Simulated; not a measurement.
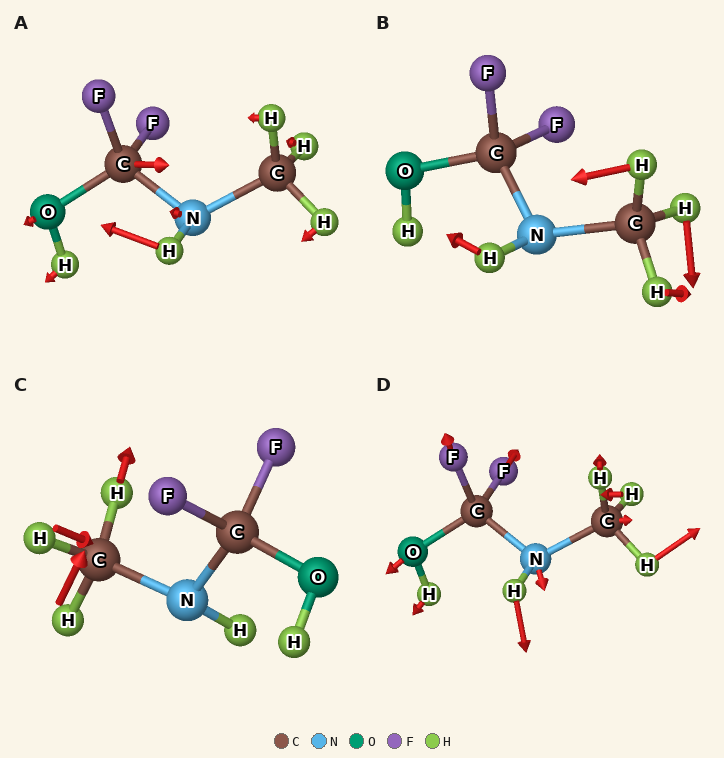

4 normal modes of one molecule or complex, as arrows. Harmonic vibrations computed with RKS PBE0-D4/def2-TZVP at a stationary point of the same level.

Match the panels to the wavenumbers 854 cm⁻¹, 1305 cm⁻¹, 1498 cm⁻¹, 3124 cm⁻¹.

A: 1305 cm⁻¹
B: 1498 cm⁻¹, H–C–H bending
C: 3124 cm⁻¹, out-of-phase stretching of 3 C–H bonds
D: 854 cm⁻¹

Run time: the PBE0-D4/def2-TZVP vibrational analysis behind this (11 atoms in its input) took 2.6 min of wall time on 4 threads (processor not recorded). The program was a development build.
